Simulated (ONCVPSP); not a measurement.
**Pseudopotential generation, with input and output: Co**

System: cobalt (Co, Z = 27), core [Ne], reference valence 3s2 3p6 3d7 4s2, valence charge 17.
Method: ONCV potential, LDA (Perdew-Wang 92), scalar-relativistic, made with ONCVPSP 4.0.1.

### Input
```
# ATOM AND REFERENCE CONFIGURATION
# atsym  z   nc   nv     iexc    psfile
  Co 27.00    3    4  -001012      upf
#
#   n    l    f
    1    0    2.00
    2    0    2.00
    2    1    6.00
    3    0    2.00
    3    1    6.00
    3    2    7.00
    4    0    2.00
#
# PSEUDOPOTENTIAL AND OPTIMIZATION
# lmax
    2
#
#   l,   rc,      ep,       ncon, nbas, qcut
    0    1.35    0.00    5    9   10.60
    1    1.25    0.00    5    9   12.90
    2    1.15    0.00    4    9   12.40
#
# LOCAL POTENTIAL
# lloc, lpopt,  rc(5),   dvloc0
    2    5    1.15    0.00
#
# VANDERBILT-KLEINMAN-BYLANDER PROJECTORs
# l, nproj, debl
    0    2    0.60
    1    2    0.80
    2    0    0.50
#
# MODEL CORE CHARGE
# icmod, fcfact, rcfact
    3    3.50    1.25
#
# LOG DERIVATIVE ANALYSIS
# epsh1, epsh2, depsh
   -5.00    5.00    0.04
#
# OUTPUT GRID
# rlmax, drl
    6.00    0.01
#
# TEST CONFIGURATIONS
# ncnf
    4
# nvcnf
#   n    l    f
    4
    3    0    2.00
    3    1    6.00
    3    2    7.00
    4    0    1.00
#
    4
    3    0    2.00
    3    1    6.00
    3    2    7.00
    4    0    0.00
#
    4
    3    0    2.00
    3    1    6.00
    3    2    6.00
    4    0    0.00
#
    5
    3    0    2.00
    3    1    6.00
    3    2    7.00
    4    0    1.00
    4    1    1.00
#
```

Hardware: 1 CPU thread, shared host.

Command:
```bash
oncvpsp.x < Co.dat > Co.out
```

### The program's output (extracts)
```
ONCVPSP  (Optimized Norm-Conservinng Vanderbilt PSeudopotential)
scalar-relativistic version 4.0.1

#   n    l    f        energy (Ha)
    1    0    2.00    -2.7843962E+02
    2    0    2.00    -3.2967196E+01
    2    1    6.00    -2.8276502E+01
    3    0    2.00    -3.7437557E+00
    3    1    6.00    -2.4076513E+00
    3    2    7.00    -3.1094340E-01
    4    0    2.00    -2.0850416E-01

Reference configufation results
  iterations    30
  all-electron total energy (Ha)   -1.39077762D+03

Begin loop to  construct optimized pseudo wave functions
and semi-local pseudopoentials for all angular momenta

Calculating optimized projector #   1

 for l=   0

    Fraction of norm inside rc  0.957676
    Optimizing pswf for qcut=  10.59 a_B^-1,  ecut=  56.12 Ha
    Residual kinetic energy error=  1.50D-06 Ha

    Energy error per electron        Cutoff
         Ha          eV             Ha
         0.01000     0.27211       28.84
         0.00100     0.02721       38.57
         0.00010     0.00272       45.68
         0.00001     0.00027       51.29

Calculating optimized projector #   2

 for l=   0

    Fraction of norm inside rc  0.046831
    Optimizing pswf for qcut=  10.59 a_B^-1,  ecut=  56.12 Ha
    Residual kinetic energy error=  6.01D-07 Ha

    Energy error per electron        Cutoff
         Ha          eV             Ha
         0.01000     0.27211       12.40
         0.00100     0.02721       31.92
         0.00010     0.00272       41.56
         0.00001     0.00027       48.75

WARNING wellstate: negative energy specified for n= 4 l=  1
WARNING scattering state with energy  0.25000000
WARNING will be used for the first projector

   Wellstate for l =  1  n =  4
     eigenvalue =   0.2500
     asymptotic potential =   0.7500
     half-point radius =  3.1130

Calculating optimized projector #   1

 for l=   1

    Fraction of norm inside rc  0.895464
    Optimizing pswf for qcut=  12.89 a_B^-1,  ecut=  83.09 Ha
    Residual kinetic energy error=  9.31D-08 Ha

    Energy error per electron        Cutoff
         Ha          eV             Ha
         0.01000     0.27211       29.06
         0.00100     0.02721       36.70
         0.00010     0.00272       42.83
         0.00001     0.00027       56.16

Calculating optimized projector #   2

 for l=   1

    Fraction of norm inside rc  0.053496
    Optimizing pswf for qcut=  12.89 a_B^-1,  ecut=  83.09 Ha
    Residual kinetic energy error=  2.55D-08 Ha

    Energy error per electron        Cutoff
         Ha          eV             Ha
         0.01000     0.27211       22.41
         0.00100     0.02721       31.12
         0.00010     0.00272       38.29
         0.00001     0.00027       44.57

Calculating optimized projector #   1

 for l=   2

    Fraction of norm inside rc  0.655205
    Optimizing pswf for qcut=  12.42 a_B^-1,  ecut=  77.07 Ha
    Residual kinetic energy error=  3.55D-05 Ha

    Energy error per electron        Cutoff
         Ha          eV             Ha
         0.01000     0.27211       55.45
         0.00100     0.02721       65.20
         0.00010     0.00272       72.87
         0.00001     0.00027      164.39

Construct Vanderbilt / Kleinmman-Bylander projectors

B matrix Hermiticity error, ll=   0
   1   2    3.5706E-04

  Orthonormal projector coefficients -1.5323E+01  1.4356E+01

B matrix Hermiticity error, ll=   1
   1   2    3.0967E-04

  Orthonormal projector coefficients  8.5397E+00 -3.8054E+00

Model core correction analysis
  based on d2Exc/dn_idn_j

d2excae - all-electron derivatives

   -4.107385D-02   -3.845233D-02   -2.861423D-02   -2.256205D-03
   -3.845246D-02   -3.691757D-02   -2.807821D-02   -2.740832D-03
   -2.861455D-02   -2.807842D-02   -2.542895D-02   -7.106564D-03
   -2.256203D-03   -2.740763D-03   -7.105186D-03   -2.904129D-02

d2excps - pseudofunction derivatives with no core correction

   -4.564016D-02   -4.168652D-02   -3.207581D-02   -2.651827D-03
   -4.168681D-02   -3.982995D-02   -3.181613D-02   -2.964450D-03
   -3.207616D-02   -3.181635D-02   -2.790811D-02   -7.238940D-03
   -2.651892D-03   -2.964390D-03   -7.237567D-03   -2.906857D-02

rms 2nd derivative error    2.607186E-03

rmatch, rhocmatch    0.3920   51.9854

Teter function model core charge with specified parameters

d2excps - pseudofunction derivatives with core correction

   -4.085125D-02   -3.899211D-02   -3.076030D-02   -2.331126D-03
   -3.899215D-02   -3.801383D-02   -3.082872D-02   -2.787450D-03
   -3.076052D-02   -3.082890D-02   -2.732306D-02   -7.154352D-03
   -2.331120D-03   -2.787380D-03   -7.152977D-03   -2.904701D-02

rms 2nd derivative error    1.364347E-03

Pseudoatom total energy -144.846600

Diagnostic tests using Vanderbilt-Kleinman-Bylander pseudopotentials
  1 or more projectors used as specified by nproj input data

   l    rcore       rmatch      e in        delta e   norm test  slope test

   0   1.3521540   1.3932083  -3.7437557   0.0000106   1.0000244   1.0000083
   0   1.3521540   1.3932083  -0.2085042   0.0000047   1.0000439   1.0000355

   1   1.2509859   1.2889685  -2.4076513  -0.0000101   1.0002185   1.0002281
   1   1.2509859   1.2889685   0.2500000   0.0000176   1.0002425   1.0002425

   2   1.1504842   1.1854154  -0.3109434  -0.0000022   0.9999994   1.0000080

 Testing for bound ghosts
   n   l    E NL Schr. Eq   E Basis Diag.   E Cutoff

       0                       -9.376370    191.81  WARNING - GHOST(-)
   1   0       -3.743745       -3.743738    191.81
   2   0       -0.208499       -0.089815    191.81

   2   1       -2.407661       -2.407627    253.16

 Testing for highly-localized positive-energy ghosts
       l    <radius>/rc     E Basis Diag.   E Cutoff

Test configuration 0

   n   l     f        eae           eps        diff
   1   0  2.0000 -278.43961764
   2   0  2.0000  -32.96719592
   2   1  6.0000  -28.27650171
   3   0  2.0000   -3.74375572   -3.74374517    1.06D-05
   3   1  6.0000   -2.40765133   -2.40766144   -1.01D-05
   3   2  7.0000   -0.31094340   -0.31094557   -2.17D-06
   4   0  2.0000   -0.20850416   -0.20849946    4.70D-06

    Total energies and differences
      AE_ref= -1.39077762D+03  AE_tst= -1.39077762D+03  dif=  0.00D+00
      PS_ref= -1.44846600D+02  PS_tst= -1.44846600D+02  dif=  5.68D-14
      PSP excitation error= -5.68D-14

Test configuration 1

   n   l     f        eae           eps        diff
   1   0  2.0000 -278.76873356
   2   0  2.0000  -33.28926021
   2   1  6.0000  -28.59917884
   3   0  2.0000   -4.07085381   -4.07076112    9.27D-05
   3   1  6.0000   -2.73511712   -2.73499997    1.17D-04
   3   2  7.0000   -0.63530746   -0.63547274   -1.65D-04
   4   0  1.0000   -0.48042691   -0.48037346    5.34D-05

    Total energies and differences
      AE_ref= -1.39077762D+03  AE_tst= -1.39043626D+03  dif=  3.41D-01
      PS_ref= -1.44846600D+02  PS_tst= -1.44505228D+02  dif=  3.41D-01
      PSP excitation error= -1.50D-05

Test configuration 2

   n   l     f        eae           eps        diff
   1   0  2.0000 -279.15070235
   2   0  2.0000  -33.66025973
   2   1  6.0000  -28.97112778
   3   0  2.0000   -4.44798890   -4.44796994    1.90D-05
   3   1  6.0000   -3.11245936   -3.11229158    1.68D-04
   3   2  7.0000   -1.00676468   -1.00725424   -4.90D-04

    Total energies and differences
      AE_ref= -1.39077762D+03  AE_tst= -1.38980865D+03  dif=  9.69D-01
      PS_ref= -1.44846600D+02  PS_tst= -1.43877663D+02  dif=  9.69D-01
      PSP excitation error=  3.15D-05

Test configuration 3

   n   l     f        eae           eps        diff
   1   0  2.0000 -279.88273275
   2   0  2.0000  -34.41401654
   2   1  6.0000  -29.72276643
   3   0  2.0000   -5.15475253   -5.15982642   -5.07D-03
   3   1  6.0000   -3.81085402   -3.81470216   -3.85D-03
   3   2  6.0000   -1.67140736   -1.67299643   -1.59D-03

    Total energies and differences
      AE_ref= -1.39077762D+03  AE_tst= -1.38847857D+03  dif=  2.30D+00
      PS_ref= -1.44846600D+02  PS_tst= -1.42546356D+02  dif=  2.30D+00
      PSP excitation error= -1.19D-03

Test configuration 4

   n   l     f        eae           eps        diff
   1   0  2.0000 -278.50756606
   2   0  2.0000  -33.03167033
   2   1  6.0000  -28.34116530
   3   0  2.0000   -3.81151406   -3.81155824   -4.42D-05
   3   1  6.0000   -2.47551982   -2.47553054   -1.07D-05
   3   2  7.0000   -0.37677260   -0.37689107   -1.18D-04
   4   0  1.0000   -0.25110689   -0.25108763    1.93D-05
   4   1  1.0000   -0.08291431   -0.08290970    4.61D-06

    Total energies and differences
      AE_ref= -1.39077762D+03  AE_tst= -1.39061493D+03  dif=  1.63D-01
      PS_ref= -1.44846600D+02  PS_tst= -1.44683898D+02  dif=  1.63D-01
      PSP excitation error= -8.33D-06
```

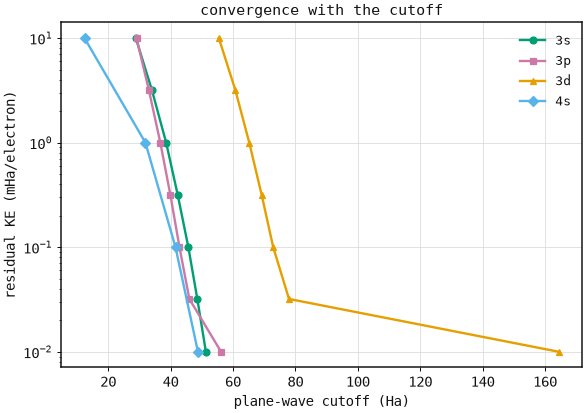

Fig. 1: Residual kinetic energy of the pseudo-waves (the first of each channel, and further valence shells) beyond the plane-wave cutoff, as the generator prints it.

- Cutoffs for 1 mHa per electron: 3d: 65 Ha; 3s: 39 Ha; 3p: 37 Ha; 4s: 32 Ha.
- Cutoffs for the occupied states: 65 Ha for 1 mHa and 73 Ha for 0.1 mHa per electron. The first is set by 3d.
- Hardest wave at 1 mHa per electron: 3d, with rc = 1.15 bohr and qcut = 12.4 1/bohr. The optimisation minimises, but can't always remove, the kinetic energy above qcut²/2 = 76.9 Ha, and a larger rc would as a rule soften the wave at some cost in transferability. The potential isn't sound: its ghost test gives GHOST(-) flagged for s at -255.1 eV; no localised positive-energy state flagged.

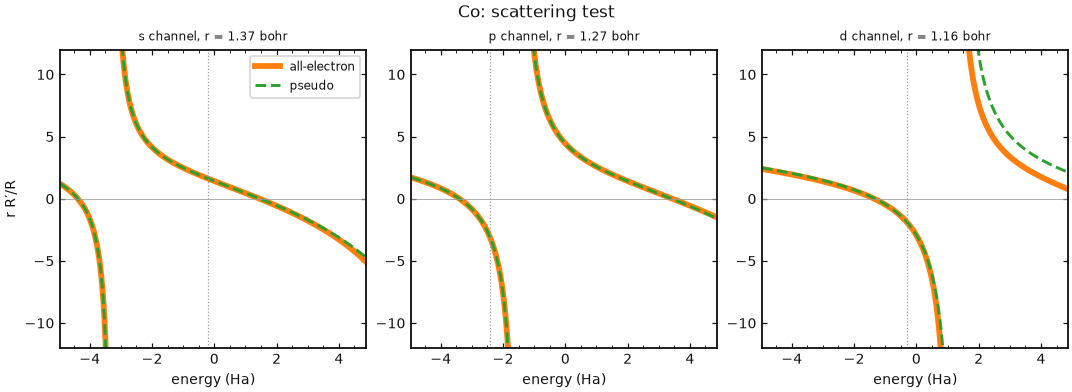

Fig. 2: Logarithmic derivatives r R′/R at the test radius against energy, all-electron atom (solid) and pseudo-atom (dashed). Here R(r) is the radial function. The dotted line marks the reference energy of the channel. Not drawn: f: not judged.

- Ghost states: the plot shows none: pseudo and all-electron curves have the same branches in all channels drawn. The separate test gives: GHOST(-) flagged for s at -255.1 eV; no localised positive-energy state flagged. The bound ghosts lie below the range of the plot.
- Poles, where the radial function vanishes at the test radius: s: all-electron at -3.3 Ha, pseudo at -3.3 Ha; p: all-electron at -1.5 Ha, pseudo at -1.5 Ha; d: all-electron at 1.2 Ha, pseudo at 1.3 Ha.

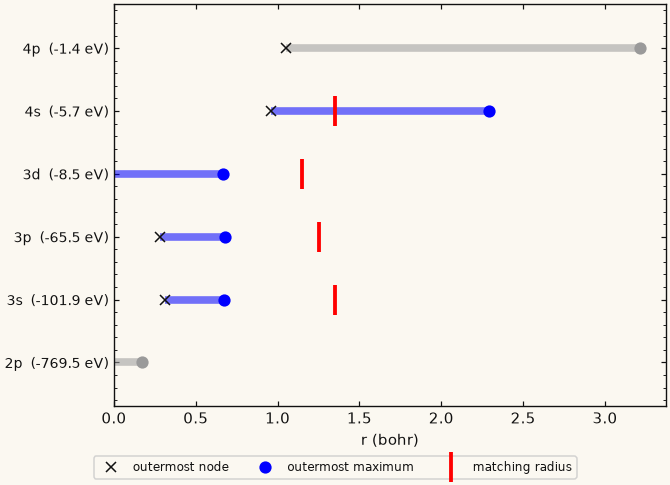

Fig. 3: Outer shells of the all-electron reference atom: each bar runs from the outermost node (or the nucleus) to the outermost maximum of u(r); the tick is the radius chosen for the pseudo-wave. Shells without a tick have no pseudo-wave of their own. Levels, nodes and maxima are from ld1.x, scalar-relativistic.

- Radii against the shells: 3s: 1.35 bohr, outside the maximum; 3p: 1.25 bohr, outside the maximum; 3d: 1.15 bohr, outside the maximum; 4s: 1.35 bohr, between node and maximum.

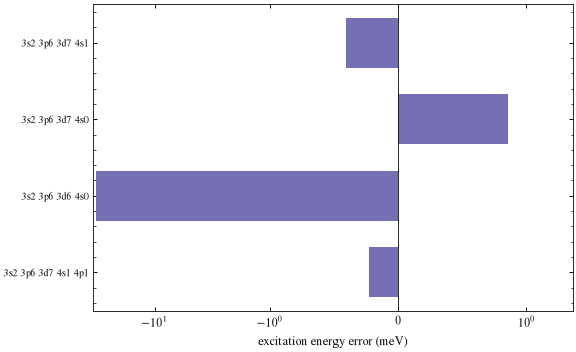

Fig. 4: Errors, all-electron minus pseudo, of the energies of valence configurations relative to the unpolarised reference 3s2 3p6 3d7 4s2.

- Worst configuration: 3s2 3p6 3d6 4s0 (charge +3): the error is -32 meV on an all-electron energy of +62.56 eV relative to the reference, or 0.052 %.
- Errors in meV: 3s2 3p6 3d7 4s1: -0.4; 3s2 3p6 3d7 4s0: +0.9; 3s2 3p6 3d6 4s0: -32; 3s2 3p6 3d7 4s1 4p1: -0.2.

### Summary

- outcome: generated, with a ghost state
- cutoffs needed: 65 Ha and 73 Ha (the cutoffs at which the residual kinetic energy of the hardest occupied pseudo-wave falls to 1 and 0.1 mHa per electron)
- ghost test: GHOST(-) flagged for s at -255.1 eV; no localised positive-energy state flagged
- largest excitation error: -32 meV (all-electron minus pseudo) for 3s2 3p6 3d6 4s0, out of 4 test configurations
- rms error of d²Exc/dni dnj: 2.61 mHa without and 1.36 mHa with the model core
- range over which the phases arctan(r R′/R) at the test radius agree within 0.05 rad (a looser test near the poles than one of phase shifts): s: over the whole range computed; p: over the whole range computed; d: up to about 2.1 Ha; f: not judged, local potential alone
- wall time: 3.4 s

### Remarks

The potential has a bound ghost state, so it can't be used as it stands. Warnings of the program, in the generation or the tests: wellstate: negative energy specified for n= 4 l= 1.
